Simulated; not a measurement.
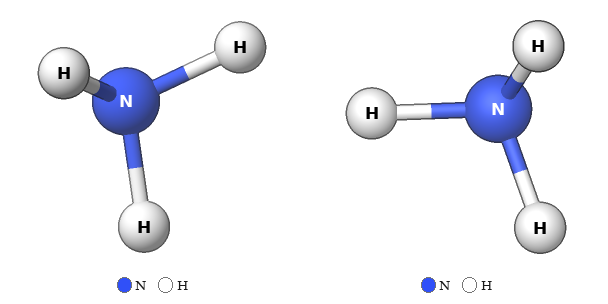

The same structure drawn twice, from different directions.

The computed structure is the end point of a PBE0-D4/def2-TZVP optimisation.

Identify the structure.

Formula NH3. This geometry has C3v symmetry. Coordination: 1 N trigonal pyramidal.

The PBE0-D4/def2-TZVP relaxation behind this (4 atoms in its input) needed 0.7 s (wall time) on 4 threads of Arm Neoverse V1. The host was shared, and the program was a development build.
